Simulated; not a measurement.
Single-point calculation of NiSeS

NiSeS (slab, 3 atoms in the cell), computed with DFT, HSE06 with spin-orbit coupling, plane waves, PAW (unnamed code).

The run did not end well. The geometry comes from this level: r2SCAN.

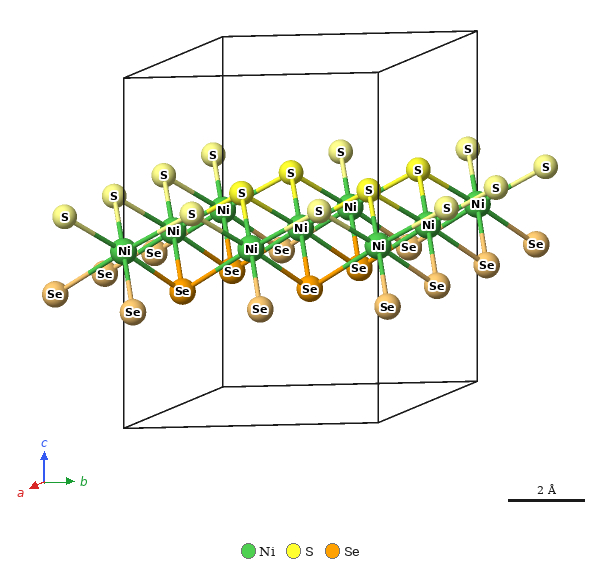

The structure as given in the input (ball-and-stick view of the 2 × 2 repeat of the cell, with the vacuum cut short, seen slightly off an axis; neighbours outside the cell are drawn fainter). An atom can appear more than once, as a periodic image. Near neighbours in the periodic cell (some may lie outside the picture): Ni has 3 S at 2.27 Å and 3 Se at 2.35 Å; S has 3 Ni at 2.27 Å; Se has 3 Ni at 2.35 Å.

Input file:
```yaml
crystal:
  lattice:
    - [3.4028237139, 0.0, 0.0]
    - [-1.701411857, 2.9469317809, 0.0]
    - [0.0, 0.0, 29.4949288408]
  atoms:
    - { symbol: Ni, position: [0.0, 0.0, 0.3067858716] }
    - { symbol: S, position: [0.3333333333, 0.6666666667, 0.3455885511] }
    - { symbol: Se, position: [0.6666666667, 0.3333333333, 0.2630371772] }
  periodic: [true, true, false]
kpoints:
  mp_grid: { grid: [6, 6, 1] }
  band_path:
    path:
      - [0.0, 0.0, 0.0]
      - [0.5, 0.0, 0.0]
      - [0.3333333333, 0.3333333333, 0.0]
      - [0.252604, 0.252604, 0.0]
      - [0.2, 0.0, 0.0]
    npoints: 1
hamiltonian:
  xc: hse06
scf:
  occupations: { method: fermi_dirac, width: 0.02 }
  n_extra_bands: 8
magnetization:
  noncollinear: true
  spin_orbit: true
output:
  eigenvalues: true
```

Run on 4 threads of Arm Neoverse N1, 24 GiB of memory available, shared host.

Launched with:
```bash
dft run input.yaml --threads 4 --pin off --max-ram 5529MiB --backend cpu --events-out ev --progress --plain --runs-dir out
```

Log:
```
scf.n_extra_bands = 8 over 40 filled bands (N_el = 40.0): the run solves 48 bands
Engine: dft, aarch64-unknown-linux-gnu
Pseudopotentials: kind: paw_fr
Pseudopotential: Ni, paw_fr, valence charge 18, recommended cutoff 420 eV (normal), Ni.paw#standard-fr
Pseudopotential: S, paw_fr, valence charge 6, recommended cutoff 420 eV (normal), S.paw#standard-fr
Pseudopotential: Se, paw_fr, valence charge 16, recommended cutoff 420 eV (normal), Se.paw#standard-fr
Functional definition: HSE06
  parameter a = 0.25
  parameter omega = 0.11/bohr
  exchange = pbe_x - a*pbe_x_sr(omega) + a*exact_x_sr(omega)
  correlation = pbe_c
non-collinear run that drives no moment, with spin-orbit: no starting moment large enough to seed its density (crystal.atoms[].spin), no starting occupations that ask for one, no magnetisation constraint and no magnetic field, so the semilocal B_xc is pinned to zero
Crystal: 3 atoms, lattice volume = 295.772 Å³
Basis set: ecut = 420 eV, 5811 PW (Γ)
Bands: 48, of which v1, the nominal top of the filled ones, is band 40 counted from 1 (39 counted from 0)
Symmetry: 6 space group operations + 6 with time reversal
Magnetic group: BNS 156.50 (UNI 1280), of the structure as read, at distance tolerance 6.7e-5 Å
k-points: 7 of 36 (time reversal used)
Projection manifold: j_resolved (fully-relativistic pseudo-atomic orbitals)
Non-local potential: Ni, projectors of the file, l = 0: 3, l = 1: 4, l = 2: 6, l = 3: 2
Non-local potential: S, projectors of the file, l = 0: 2, l = 1: 4, l = 2: 4
Non-local potential: Se, projectors of the file, l = 0: 2, l = 1: 4, l = 2: 6, l = 3: 2
PAW form: soft (Blöchl's): semilocal exchange-correlation on the pseudo side does not see the compensation charge
PAW frozen core: Ni, regenerated for the run's functional, and the local potential with it (the file was generated under x = pbe(κ = 0.804, μ = 0.2195149727645171), c = pbe(β = 0.06672455060314922))
PAW frozen core: S, regenerated for the run's functional, and the local potential with it (the file was generated under x = pbe(κ = 0.804, μ = 0.2195149727645171), c = pbe(β = 0.06672455060314922))
PAW frozen core: Se, regenerated for the run's functional, and the local potential with it (the file was generated under x = pbe(κ = 0.804, μ = 0.2195149727645171), c = pbe(β = 0.06672455060314922))
PAW one-centre angular grid: Ni, 590 points (default); XC on 64 Gauss nodes
PAW one-centre angular grid: S, 110 points (default); XC on 64 Gauss nodes
PAW one-centre angular grid: Se, 590 points (default); XC on 193 of its mesh's 2701 points in the sphere
Initial density: superposition of atomic densities (neutral atoms: chi_scale 0, normalization atom)
Initial wavefunctions: pseudopotential atomic-orbital guess
Functional: x = pbe(κ = 0.804, μ = 0.2195149727645171), c = pbe(β = 0.06672455060314922), warm-up for x = pbe(κ = 0.804, μ = 0.2195149727645171) + 0.25 (exact − pbe) at short range (hse, ω = 0.20786987370883472 Å⁻¹), c = pbe(β = 0.06672455060314922); HSE06 as pw.x's `hse` composes it (authors' and Libxc's form: `xc: wpbeh`)
iter 1 solved again at ethr=1.98e-2 eV; its pass at ethr=1.00e-1 eV (dr2=7.91e0 eV) is discarded
SCF iter   1: F=—  HF=-12212.747413 eV  |F-HF|=—  |Δ(HF+E_count)|=         —  Δρ=4.30e-2  dr2=8.04e0  dr2_m=0.00e0 (ungated)  ethr=1.98e-2  |M|=0.00e0 ∫|m|=0.00e0 μB  |m|>n=0.0e0 m-floor=0.0e0 τ_xc=0.0e0  β_m=0.30  ⟨swp⟩=3.4  Hψ=1862  notcnv=0
preconditioner: auto → none  [insulator: Δε(μ)=0.157 eV  Ē_g=9.016 eV  σ=0.020 eV  W_gap=0.96  n_scr=18 (ndim 8)  ℏωp=10.1 eV  f_vac=0.787  D(μ)=0.10/eV (n_scr^D=2)]
SCF iter   2: F=—  HF=-12215.682307 eV  |F-HF|=—  |Δ(HF+E_count)|=    2.93e0  Δρ=9.81e-2  dr2=3.51e1  dr2_m=0.00e0 (ungated)  ethr=1.98e-2  |M|=0.00e0 ∫|m|=0.00e0 μB  |m|>n=0.0e0 m-floor=0.0e0 τ_xc=0.0e0  β_m=0.18  ⟨swp⟩=5.6  Hψ=991  notcnv=0  defer=20  recentre
iter 3 solved again at ethr=1.01e-3 eV; its pass at ethr=1.98e-2 eV (dr2=4.03e-1 eV) is discarded
SCF iter   3: F=—  HF=-12212.093807 eV  |F-HF|=—  |Δ(HF+E_count)|=    3.59e0  Δρ=1.50e-2  dr2=3.99e-1  dr2_m=0.00e0 (ungated)  ethr=1.01e-3  |M|=0.00e0 ∫|m|=0.00e0 μB  |m|>n=0.0e0 m-floor=0.0e0 τ_xc=0.0e0  β_m=0.60  ⟨swp⟩=4.3  Hψ=1650  notcnv=0  defer=10
SCF iter   4: F=—  HF=-12212.436699 eV  |F-HF|=—  |Δ(HF+E_count)|=   3.43e-1  Δρ=1.68e-2  dr2=5.00e0  dr2_m=0.00e0 (ungated)  ethr=9.98e-4  |M|=0.00e0 ∫|m|=0.00e0 μB  |m|>n=0.0e0 m-floor=0.0e0 τ_xc=0.0e0  β_m=0.12  ⟨swp⟩=5.3  Hψ=1011  notcnv=0  defer=24  recentre
SCF iter   5: F=—  HF=-12212.037945 eV  |F-HF|=—  |Δ(HF+E_count)|=   3.99e-1  Δρ=1.11e-2  dr2=1.81e-1  dr2_m=0.00e0 (ungated)  ethr=9.98e-4  |M|=0.00e0 ∫|m|=0.00e0 μB  |m|>n=0.0e0 m-floor=0.0e0 τ_xc=0.0e0  β_m=0.33  ⟨swp⟩=5.6  Hψ=946  notcnv=0  defer=20
SCF iter   6: F=—  HF=-12212.102269 eV  |F-HF|=—  |Δ(HF+E_count)|=   6.43e-2  Δρ=9.39e-3  dr2=1.18e0  dr2_m=0.00e0 (ungated)  ethr=4.51e-4  |M|=0.00e0 ∫|m|=0.00e0 μB  |m|>n=0.0e0 m-floor=0.0e0 τ_xc=0.0e0  β_m=0.58  ⟨swp⟩=4.6  Hψ=900  notcnv=0  defer=24  recentre
SCF iter   7: F=—  HF=-12212.003799 eV  |F-HF|=—  |Δ(HF+E_count)|=   9.85e-2  Δρ=1.60e-3  dr2=5.91e-3  dr2_m=0.00e0 (ungated)  ethr=4.51e-4  |M|=0.00e0 ∫|m|=0.00e0 μB  |m|>n=0.0e0 m-floor=0.0e0 τ_xc=0.0e0  β_m=0.53  ⟨swp⟩=4.1  Hψ=873  notcnv=0  defer=26
SCF iter   8: F=—  HF=-12212.003451 eV  |F-HF|=—  |Δ(HF+E_count)|=   3.47e-4  Δρ=4.87e-4  dr2=9.77e-4  dr2_m=0.00e0 (ungated)  ethr=1.48e-5  |M|=0.00e0 ∫|m|=0.00e0 μB  |m|>n=0.0e0 m-floor=0.0e0 τ_xc=0.0e0  β_m=0.76  ⟨swp⟩=5.3  Hψ=931  notcnv=0  defer=22
SCF iter   9: F=—  HF=-12212.003597 eV  |F-HF|=—  |Δ(HF+E_count)|=   1.45e-4  Δρ=3.18e-4  dr2=2.07e-3  dr2_m=0.00e0 (ungated)  ethr=2.44e-6  |M|=0.00e0 ∫|m|=0.00e0 μB  |m|>n=0.0e0 m-floor=0.0e0 τ_xc=0.0e0  β_m=0.64  ⟨swp⟩=4.6  Hψ=836  notcnv=0  defer=17
SCF iter  10: F=—  HF=-12212.003377 eV  |F-HF|=—  |Δ(HF+E_count)|=   2.20e-4  Δρ=1.16e-4  dr2=2.63e-5  dr2_m=0.00e0 (ungated)  ethr=2.44e-6  |M|=0.00e0 ∫|m|=0.00e0 μB  |m|>n=0.0e0 m-floor=0.0e0 τ_xc=0.0e0  β_m=0.70  ⟨swp⟩=4.0  Hψ=711  notcnv=0  defer=14
SCF iter  11: F=-12212.003377 eV  HF=-12212.003380 eV  |F-HF|=3.42e-6  |Δ(HF+E_count)|=   3.20e-6  Δρ=3.49e-5  dr2=4.00e-6  dr2_m=0.00e0 (ungated)  ethr=6.57e-8  |M|=0.00e0 ∫|m|=0.00e0 μB  |m|>n=0.0e0 m-floor=0.0e0 τ_xc=0.0e0  ⟨swp⟩=4.9  Hψ=898  notcnv=0  defer=6
SCF 1 stopped early in 11 iterations: F = -12212.003377 eV  dr2 = 4.00e-6
  greatest PAW one-centre occupation: 1.000 electrons in one spin orbital (limit 2), on the Ni atom at site 0 (counted from 0), in its partial waves of l = 0
Projection manifold: j_resolved (fully-relativistic pseudo-atomic orbitals)
Initial density: handed on by an earlier stage of this run
Initial wavefunctions: those handed on with the density
Functional: x = pbe(κ = 0.804, μ = 0.2195149727645171) + 0.25 (exact − pbe) at short range (hse, ω = 0.20786987370883472 Å⁻¹), c = pbe(β = 0.06672455060314922); HSE06 as pw.x's `hse` composes it (authors' and Libxc's form: `xc: wpbeh`)
Exchange kernel: α = 0.2500, screened, ω = 0.2079 Å⁻¹, Wigner–Seitz truncation, v(0) = 1045.7181 eV·Å³, q-mesh 6×6×1, nearest image of the exchange supercell L = 20.42 Å, pair-density grid 18×18×128, without the augmentation charges, whose exchange is taken in its separable form by FFT convolution over the k-point mesh (sized by the pseudopotential files, 20×20×200 at the most), smooth part of the exact exchange by density-matrix convolution
Frozen-core exchange: fock
SCF iter   1: F=—  HF=-12210.453338 eV  |F-HF|=—  |Δ(HF+E_count)|=         —  Δρ=7.07e-3  dr2=1.28e-1  dr2_m=0.00e0 (ungated)  ethr=1.00e-7  |M|=0.00e0 ∫|m|=0.00e0 μB  |m|>n=0.0e0 m-floor=0.0e0 τ_xc=0.0e0  β_m=0.30  ⟨swp⟩=19.9  Hψ=2225  notcnv=9
preconditioner: auto → none  [insulator: Δε(μ)=0.629 eV  Ē_g=9.969 eV  σ=0.020 eV  W_gap=1.00  n_scr=18 (ndim 8)  ℏωp=10.1 eV  f_vac=0.791  D(μ)=0.00/eV (n_scr^D=0)]
SCF iter   2: F=—  HF=-12210.437547 eV  |F-HF|=—  |Δ(HF+E_count)|=   1.58e-2  Δρ=2.89e-3  dr2=3.61e-2  dr2_m=0.00e0 (ungated)  ethr=1.00e-7  |M|=0.00e0 ∫|m|=0.00e0 μB  |m|>n=0.0e0 m-floor=0.0e0 τ_xc=0.0e0  β_m=0.39  ⟨swp⟩=5.9  Hψ=1490  notcnv=0  defer=2
SCF iter   3: F=—  HF=-12210.434168 eV  |F-HF|=—  |Δ(HF+E_count)|=   3.38e-3  Δρ=7.22e-4  dr2=7.23e-3  dr2_m=0.00e0 (ungated)  ethr=1.00e-7  |M|=0.00e0 ∫|m|=0.00e0 μB  |m|>n=0.0e0 m-floor=0.0e0 τ_xc=0.0e0  β_m=0.45  ⟨swp⟩=5.6  Hψ=1382  notcnv=0  defer=7
SCF iter   4: F=—  HF=-12210.470798 eV  |F-HF|=—  |Δ(HF+E_count)|=   3.66e-2  Δρ=2.40e-3  dr2=1.51e-2  dr2_m=0.00e0 (ungated)  ethr=1.00e-7  |M|=0.00e0 ∫|m|=0.00e0 μB  |m|>n=0.0e0 m-floor=0.0e0 τ_xc=0.0e0  β_m=0.45  ⟨swp⟩=7.0  Hψ=1577  notcnv=0  defer=10
SCF iter   5: F=—  HF=-12210.469065 eV  |F-HF|=—  |Δ(HF+E_count)|=   1.73e-3  Δρ=5.34e-4  dr2=1.28e-3  dr2_m=0.00e0 (ungated)  ethr=1.00e-7  |M|=0.00e0 ∫|m|=0.00e0 μB  |m|>n=0.0e0 m-floor=0.0e0 τ_xc=0.0e0  β_m=0.53  ⟨swp⟩=5.3  Hψ=1308  notcnv=0  defer=2
SCF iter   6: F=—  HF=-12210.468949 eV  |F-HF|=—  |Δ(HF+E_count)|=   1.15e-4  Δρ=5.34e-5  dr2=8.21e-4  dr2_m=0.00e0 (ungated)  ethr=1.00e-7  |M|=0.00e0 ∫|m|=0.00e0 μB  |m|>n=0.0e0 m-floor=0.0e0 τ_xc=0.0e0  β_m=0.58  ⟨swp⟩=4.3  Hψ=914  notcnv=0  defer=3
Mixer restart at iter 6: flushing history
SCF iter   7: F=—  HF=-12210.472020 eV  |F-HF|=—  |Δ(HF+E_count)|=   3.07e-3  Δρ=1.06e-3  dr2=3.24e-3  dr2_m=0.00e0 (ungated)  ethr=2.49e-8  |M|=0.00e0 ∫|m|=0.00e0 μB  |m|>n=0.0e0 m-floor=0.0e0 τ_xc=0.0e0  β_m=0.58  ⟨swp⟩=6.3  Hψ=1315  notcnv=0  defer=3
SCF iter   8: F=—  HF=-12210.475188 eV  |F-HF|=—  |Δ(HF+E_count)|=   3.17e-3  Δρ=3.41e-3  dr2=3.03e-2  dr2_m=0.00e0 (ungated)  ethr=2.49e-8  |M|=0.00e0 ∫|m|=0.00e0 μB  |m|>n=0.0e0 m-floor=0.0e0 τ_xc=0.0e0  β_m=0.37  ⟨swp⟩=6.9  Hψ=1544  notcnv=0  defer=4  recentre
SCF iter   9: F=—  HF=-12210.471978 eV  |F-HF|=—  |Δ(HF+E_count)|=   3.21e-3  Δρ=3.27e-4  dr2=3.11e-4  dr2_m=0.00e0 (ungated)  ethr=2.49e-8  |M|=0.00e0 ∫|m|=0.00e0 μB  |m|>n=0.0e0 m-floor=0.0e0 τ_xc=0.0e0  β_m=0.50  ⟨swp⟩=6.4  Hψ=1505  notcnv=0  defer=3
SCF iter  10: F=—  HF=-12210.472145 eV  |F-HF|=—  |Δ(HF+E_count)|=   1.68e-4  Δρ=2.49e-4  dr2=1.92e-3  dr2_m=0.00e0 (ungated)  ethr=2.49e-8  |M|=0.00e0 ∫|m|=0.00e0 μB  |m|>n=0.0e0 m-floor=0.0e0 τ_xc=0.0e0  β_m=0.32  ⟨swp⟩=5.6  Hψ=1136  notcnv=0  defer=6  recentre
SCF iter  11: F=-12210.471920 eV  HF=-12210.471930 eV  |F-HF|=9.52e-6  |Δ(HF+E_count)|=   2.15e-4  Δρ=4.92e-5  dr2=1.27e-5  dr2_m=0.00e0 (ungated)  ethr=2.49e-8  |M|=0.00e0 ∫|m|=0.00e0 μB  |m|>n=0.0e0 m-floor=0.0e0 τ_xc=0.0e0  ⟨swp⟩=5.6  Hψ=1048  notcnv=0  defer=6
SCF 2 stopped early in 11 iterations: F = -12210.471920 eV  dr2 = 1.27e-5
  greatest PAW one-centre occupation: 1.000 electrons in one spin orbital (limit 2), on the Ni atom at site 0 (counted from 0), in its partial waves of l = 1
hybrid outer 1: dexx = +5.117e-2 eV, tail = 2.67e-4 eV
Projection manifold: j_resolved (fully-relativistic pseudo-atomic orbitals)
Exchange kernel: α = 0.2500, screened, ω = 0.2079 Å⁻¹, Wigner–Seitz truncation, v(0) = 1045.7181 eV·Å³, q-mesh 6×6×1, nearest image of the exchange supercell L = 20.42 Å, pair-density grid 18×18×128, without the augmentation charges, whose exchange is taken in its separable form by FFT convolution over the k-point mesh (sized by the pseudopotential files, 20×20×200 at the most), smooth part of the exact exchange by density-matrix convolution
Frozen-core exchange: fock
SCF iter   1: F=—  HF=-12210.472253 eV  |F-HF|=—  |Δ(HF+E_count)|=         —  Δρ=5.14e-5  dr2=3.98e-6  dr2_m=0.00e0 (ungated)  ethr=3.34e-6  |M|=0.00e0 ∫|m|=0.00e0 μB  |m|>n=0.0e0 m-floor=0.0e0 τ_xc=0.0e0  β_m=0.30  ⟨swp⟩=8.6  Hψ=761  notcnv=0
preconditioner: auto → none  [insulator: Δε(μ)=0.776 eV  Ē_g=10.018 eV  σ=0.020 eV  W_gap=1.00  n_scr=18 (ndim 8)  ℏωp=10.1 eV  f_vac=0.791  D(μ)=0.00/eV (n_scr^D=0)]
SCF iter   2: F=—  HF=-12210.472261 eV  |F-HF|=—  |Δ(HF+E_count)|=   8.18e-6  Δρ=4.53e-5  dr2=1.58e-5  dr2_m=0.00e0 (ungated)  ethr=9.32e-9  |M|=0.00e0 ∫|m|=0.00e0 μB  |m|>n=0.0e0 m-floor=0.0e0 τ_xc=0.0e0  β_m=0.30  ⟨swp⟩=4.4  Hψ=1178  notcnv=0  defer=2
SCF iter   3: F=—  HF=-12210.472261 eV  |F-HF|=—  |Δ(HF+E_count)|=   7.94e-7  Δρ=3.32e-5  dr2=3.18e-6  dr2_m=0.00e0 (ungated)  ethr=9.32e-9  |M|=0.00e0 ∫|m|=0.00e0 μB  |m|>n=0.0e0 m-floor=0.0e0 τ_xc=0.0e0  β_m=0.28  ⟨swp⟩=3.9  Hψ=715  notcnv=0  defer=2
SCF iter   4: F=—  HF=-12210.472260 eV  |F-HF|=—  |Δ(HF+E_count)|=   4.15e-7  Δρ=1.95e-5  dr2=1.39e-6  dr2_m=0.00e0 (ungated)  ethr=7.69e-9  |M|=0.00e0 ∫|m|=0.00e0 μB  |m|>n=0.0e0 m-floor=0.0e0 τ_xc=0.0e0  β_m=0.38  ⟨swp⟩=2.4  Hψ=628  notcnv=0  defer=2
iter 5 solved again at ethr=1.34e-10 eV; its pass at ethr=3.42e-9 eV (dr2=5.35e-8 eV) is discarded
SCF iter   5: F=-12210.472260 eV  HF=-12210.472260 eV  |F-HF|=5.89e-8  |Δ(HF+E_count)|=   1.60e-7  Δρ=3.78e-6  dr2=7.22e-8  dr2_m=0.00e0 (ungated)  ethr=1.34e-10  |M|=0.00e0 ∫|m|=0.00e0 μB  |m|>n=0.0e0 m-floor=0.0e0 τ_xc=0.0e0  ⟨swp⟩=5.1  Hψ=1531  notcnv=0  defer=13
eigensolver tolerance schedule calibrated: the retry pair's looser diagonalisation under-reported the residual by θ = 0.19 (0.14/decade); ethr = c·dr2/N_el runs at the constant in force after the calibration composes with the one it found (an armed cap, an earlier calibration), c = 5.4e-2
SCF 3 converged in 5 iterations: F = -12210.472260 eV  dr2 = 7.22e-8
```

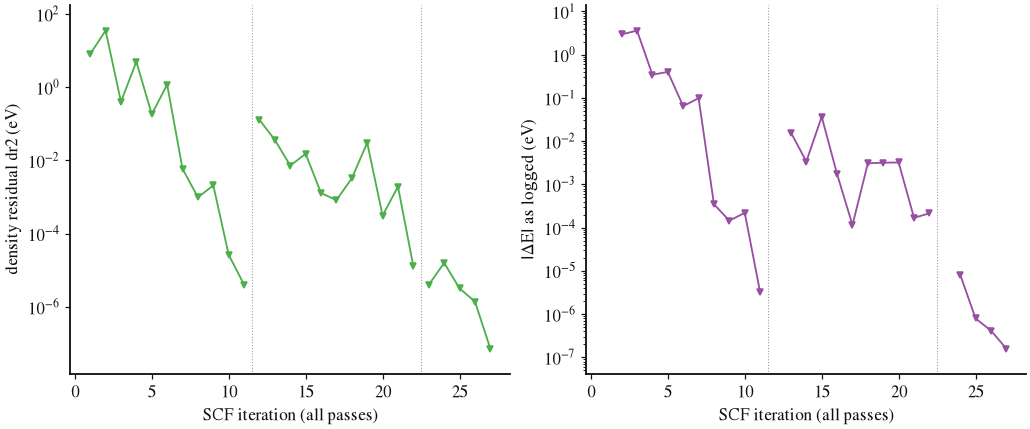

Convergence of the self-consistent field: density residual dr2 and size of the energy change against the SCF iteration. The run starts with a semilocal functional; after that each stretch between dotted lines is one SCF of the hybrid functional between two exact rebuilds of the exchange operator by the outer loop. Early passes are stopped at a loose threshold. The passes take 11, 11 and 5 iterations.

```
hybrid outer 2: dexx = +2.296e-6 eV, tail = 3.16e-7 eV, Δε = 5.79e-3 eV (about 3.38e-4 eV left of the loop's levels)
NSCF: frozen V_eff on 5 k-points
```

Outcome:

```tsv
quantity	value
outcome	stopped at the time limit
wall time	13 min (CPU time 50 min)
peak memory	4.7 GiB
```

Diagnosis:

The run was cut off by its time limit, so the output is incomplete.
